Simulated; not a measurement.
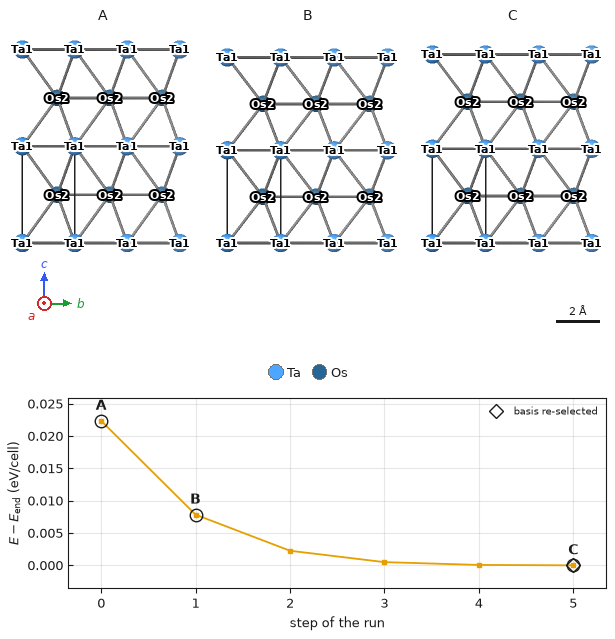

Frames of a relaxation of solid TaOs (a generated structure, set up in P-6m2), marked on the history of the run. A ball-and-stick model of the cell of the calculation, repeated 1 × 3 × 2 with one cell outlined, seen along the a axis.

Level of theory: DFT PBE, scalar-relativistic, plane waves, PAW.

The input:
```yaml
crystal:
  lattice:
    - [2.85879883, 0.0, 0.0]
    - [-1.42939941, 2.47579241, 0.0]
    - [0.0, 0.0, 4.57193588]
  atoms:
    - { symbol: Ta, position: [0.0, 0.0, 0.0] }
    - { symbol: Os, position: [0.33333333, 0.66666667, 0.5] }
basis:
  ecutwfc: 420
kpoints:
  mp_grid: { grid: [24, 24, 12] }
hamiltonian:
  xc: pbe
scf:
  occupations: { method: gaussian, width: 0.1 }
output:
  forces: true
  stress: true
  eigenvalues: true
  write_density: true
  write_potential: true
  elf: true
  volumetric_format: npy
relax:
  adjacent_minimum: "off"
  f_tol: 0.01
  max_steps: 80
  cell: { stress_tol: 0.05 }
```

Command:
```bash
dft run input.yaml --threads 1 --pin off --max-ram 2560MiB --backend cpu --events-out ev --progress --plain --runs-dir out
```

Describe the path.

After 4 accepted moves (5 points after the start) the energy has fallen by 22.4 meV per cell of the calculation. All forces vanish by symmetry, so only the cell relaxes. Pressure: −0.58 GPa at the start and 0.01 GPa at the end. At 1 point the geometry stayed and the basis and grid were re-selected for the new cell (energy shift of 0.1 meV per cell of the calculation at most each time). The atoms keep their places relative to the cell (all moves are under 0.005 Å). The drawn cell changes as follows: a = b 2.859 → 2.898 Å (+1.4 %), c 4.572 → 4.454 Å (−2.6 %); the volume changes by +0.1 %. Among the contacts that change: Ta1–Ta1 2.859 → 2.898 Å, Os2–Os2 2.859 → 2.898 Å, Ta1–Os2 2.820 → 2.785 Å. The space group stays P-6m2 (No. 187). Energy changes below include the shifts from bases selected anew. From step 0 to 1: volume −0.6 %, energy −14.5 meV per cell of the calculation. From step 1 to 5: volume +0.6 %, energy −7.8 meV per cell of the calculation.

Run time: the PBE cell relaxation behind this (2 atoms in its input) took 3.1 min of wall time on one thread of Intel Xeon at 2.7 GHz, with a peak memory of 0.6 GiB. The host was shared, and the program was a development build.
